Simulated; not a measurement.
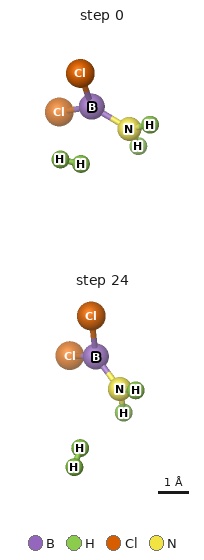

The structure of BNH4Cl2 before (top) and after (bottom) a relaxation, at one scale.

A ball-and-stick model, seen at a tilt.

The run was meant to prepare an end point of a later path (reaction) calculation, from a guessed geometry; whether the relaxed structure still is that end point isn't judged here.

Level of theory: RKS PBE/def2-SVP. (no spin polarisation; force threshold 0.03 eV/Å; at most 50 steps)

> What changed between the two?

After 21 accepted moves (24 points after the start) the energy has fallen by 0.388 eV. Largest force component: 2.3 eV/Å at the start, 0.011 eV/Å at the end. The line search rejected the trial steps at points 8, 10, 20 of the run, counted from 0. The largest move after the best rigid fit is that of an H atom, 1.61 Å. Largest moves by element: H 1.61 Å, Cl 0.97 Å, B 0.60 Å, N 0.36 Å. Near-neighbour distances that change, for instance: B–N 1.473 → 1.400 Å, H–H 0.722 → 0.770 Å, B–Cl 1.768 → 1.776 Å. The run took 41 s on 2 threads of Intel(R) Xeon(R) Platinum 8175M CPU @ 2.50GHz (Skylake/Cascade Lake), with other jobs on the host, peak memory 0.13 GiB.

Limits of the set-up: the start holds two separate molecules, 2.2 Å apart at their closest, whose relative position is a soft coordinate and is computed without a dispersion correction.
